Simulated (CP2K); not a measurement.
# CN− (cyanide): DFTB2

What is the vertical ionisation energy of CN− (cyanide) at DFTB2? 

The results are computed with CP2K 2026.2.

5 further runs of the same task are left out: 1 that didn't finish, 4 set aside as unsound or not needed.

## (1) The molecule

CN− has 2 atoms, charge -1, and is taken as a singlet. As SMILES, `[C-]#N`. The coordinates come from a PBE0-D4/def2-TZVPD relaxation.

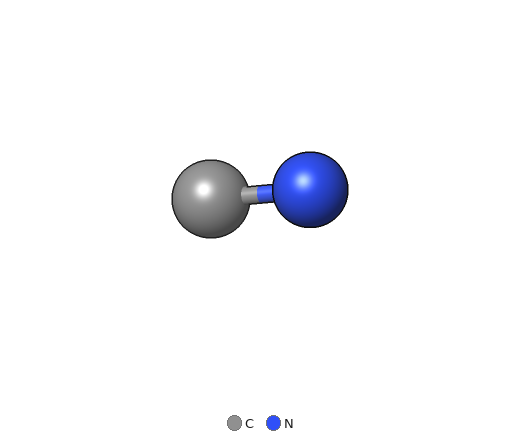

Viewed from a chosen angle; carbon grey, nitrogen blue.

## (2) A single-point energy at DFTB2

File molecule.inp:

```
&GLOBAL
  PROJECT molecule
  RUN_TYPE ENERGY
  PRINT_LEVEL MEDIUM
&END
&FORCE_EVAL
  METHOD Quickstep
  &DFT
    CHARGE -1
    &QS
      METHOD DFTB
      EPS_DEFAULT 1.0E-10
      &DFTB
        SELF_CONSISTENT T
        &PARAMETER
          PARAM_FILE_PATH DFTB/scc
          PARAM_FILE_NAME scc_parameter
          UFF_FORCE_FIELD uff_table
        &END
      &END
    &END
    &POISSON
      PERIODIC NONE
      POISSON_SOLVER ANALYTIC
    &END
    &SCF
      SCF_GUESS ATOMIC
      EPS_SCF 1.0E-07
      MAX_SCF 50
      &OT
        MINIMIZER DIIS
        PRECONDITIONER FULL_ALL
      &END
      &OUTER_SCF
        EPS_SCF 1.0E-07
        MAX_SCF 10
      &END
    &END
    &PRINT
      &MOMENTS
        PERIODIC F
        REFERENCE COM
        MAX_MOMENT 1
      &END
      &MO_CUBES
        NLUMO 3
        NHOMO -1
        WRITE_CUBE F
      &END
      &HIRSHFELD OFF
      &END
    &END
  &END
  &SUBSYS
    &CELL
      ABC 11 10.3 10.5
      PERIODIC NONE
    &END
    &COORD
      C      5.999700     4.988300     5.507300
      N      5.000300     5.311700     4.992700
    &END
  &END
&END
```

On the command line:

```bash
$ OMP_NUM_THREADS=1 cp2k.psmp -i molecule.inp -o molecule.out
```

What it wrote:

```text
CP2K| version string:                                       CP2K version 2026.2
[...]
 GLOBAL| Method name                                                        CP2K
[...]
 GLOBAL| Run type                                                         ENERGY
[...]
                             - Atoms:                                          2
[...]
                             - Spherical basis functions:                      8
[...]
 Number of electrons:                                                         10
[...]
     1 OT DIIS     0.15E+00    0.0     0.51859717        -3.0497764674 -3.05E+00
[...]
    12 OT DIIS     0.15E+00    0.0     0.00000004        -4.0675053500 -1.03E-13
  *** SCF run converged in    12 steps ***
[...]
 TB_DIPOLE| Moment [Debye]         -0.61590491       0.19930323      -0.31713495
 TB_DIPOLE| Derivative [a.u.]       0.00000000       0.00000000       0.00000000
 *** WARNING in qs_scf_post_tb.F:608 :: Printing of MO cube files not ***
 *** implemented for TB methods.                                      ***
 ENERGY| Total FORCE_EVAL ( QS ) energy [hartree]             -4.067505349973525
[...]
```

It took 0.98 s on 1 thread of Intel Xeon Platinum 8488C (Sapphire Rapids), shared host; peak memory 0.18 GiB.

## (3) Doublet neutral CN

File molecule.inp:

```
&GLOBAL
   PROJECT molecule
   RUN_TYPE ENERGY
   PRINT_LEVEL MEDIUM
&END GLOBAL
&FORCE_EVAL
   METHOD Quickstep
   &DFT
      MULTIPLICITY 2
      LSD T
      &QS
         METHOD DFTB
         EPS_DEFAULT 1.0E-10
         &DFTB
            SELF_CONSISTENT T
            &PARAMETER
               PARAM_FILE_PATH DFTB/scc
               PARAM_FILE_NAME scc_parameter
               UFF_FORCE_FIELD uff_table
            &END PARAMETER
         &END DFTB
      &END QS
      &POISSON
         PERIODIC NONE
         POISSON_SOLVER ANALYTIC
      &END POISSON
      &SCF
         SCF_GUESS ATOMIC
         EPS_SCF 1.0E-07
         MAX_SCF 50
         &OT
            MINIMIZER DIIS
            PRECONDITIONER FULL_ALL
         &END OT
         &OUTER_SCF
            EPS_SCF 1.0E-07
            MAX_SCF 10
         &END OUTER_SCF
      &END SCF
      &PRINT
         &MOMENTS
            PERIODIC F
            REFERENCE COM
            MAX_MOMENT 1
         &END MOMENTS
         &MO_CUBES
            NLUMO 3
            NHOMO -1
            WRITE_CUBE F
         &END MO_CUBES
         &HIRSHFELD OFF
         &END HIRSHFELD
      &END PRINT
   &END DFT
   # atoms, cell and kinds
   &SUBSYS
      # box in angstrom
      &CELL
         ABC 11 10.3 10.5
         PERIODIC NONE
      &END CELL
      &COORD
         C      5.999700     4.988300     5.507300
         N      5.000300     5.311700     4.992700
      &END COORD
   &END SUBSYS
&END FORCE_EVAL
```

On the command line:

```bash
$ OMP_NUM_THREADS=1 cp2k.psmp -i molecule.inp > molecule.out 2>&1
```

What it wrote:

```text
CP2K| version string:                                       CP2K version 2026.2
[...]
 GLOBAL| Method name                                                        CP2K
[...]
 GLOBAL| Run type                                                         ENERGY
[...]
                             - Atoms:                                          2
[...]
                             - Spherical basis functions:                      8
[...]
 Number of electrons:                                                          5
[...]
     1 OT DIIS     0.15E+00    0.0     0.25673595        -2.9789968874 -2.98E+00
[...]
     3 OT DIIS     0.15E+00    0.0     0.00000009        -3.9506164994 -1.35E-12
  *** SCF run converged in     3 steps ***
[...]
 TB_DIPOLE| Moment [Debye]          0.24295244      -0.07861799       0.12509838
 TB_DIPOLE| Derivative [a.u.]       0.00000000       0.00000000       0.00000000
 *** WARNING in qs_scf_post_tb.F:608 :: Printing of MO cube files not ***
 *** implemented for TB methods.                                      ***
 ENERGY| Total FORCE_EVAL ( QS ) energy [hartree]             -3.950616499361401
[...]
```

It took 1.5 s on 1 thread of Intel Xeon Platinum 8488C (Sapphire Rapids), shared host; peak memory 0.19 GiB.

## (4) Summary of results

Level: DFTB2.

| quantity | value |
| --- | --- |
| singlet CN−: total energy | -4.06751 Eh |
| doublet neutral CN: total energy | -3.95062 Eh |
| doublet neutral CN: dipole moment (from atomic charges alone) | 0.28 D |
| vertical detachment energy (to the doublet neutral) | 3.181 eV |

In words: The vertical ionisation energy comes to 3.18 eV (307 kJ/mol). The dipole (doublet neutral CN) comes from point charges on the atoms alone, without atomic dipoles, so it is partial.
